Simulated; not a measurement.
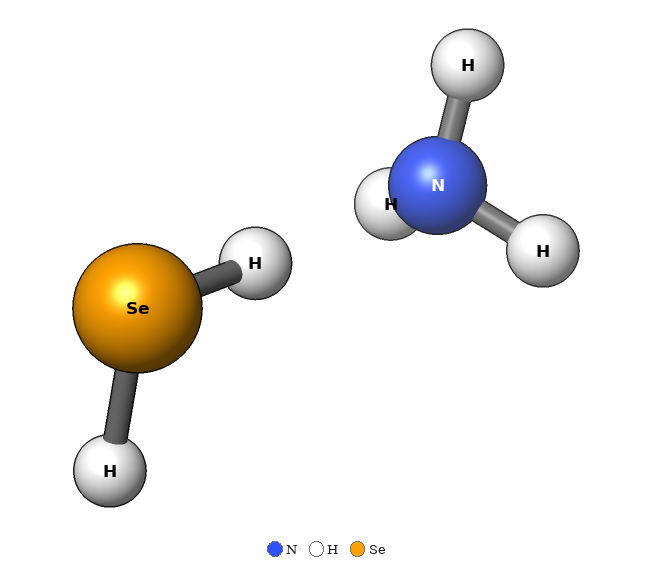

Figure made from data computed with an electronic-structure code.

Rendered structure (ball-and-stick style). Every bond is drawn as one stick, whatever its order.

Geometry: a pair of rigid molecules at a changed separation.

Q: What is the molecular formula?

A: H₅NSe, 7 atoms: 5 hydrogen, 1 nitrogen and 1 selenium. Judged by distances it falls into 2 fragments: NH3, H2Se.

Q: Describe its rings.

A: It has no ring.

Time and hardware: the PBE-D4/def2-TZVPPD run behind this (7 atoms in its input) took 0.95 s (wall time) on 2 threads (processor not recorded). The program was a development build.
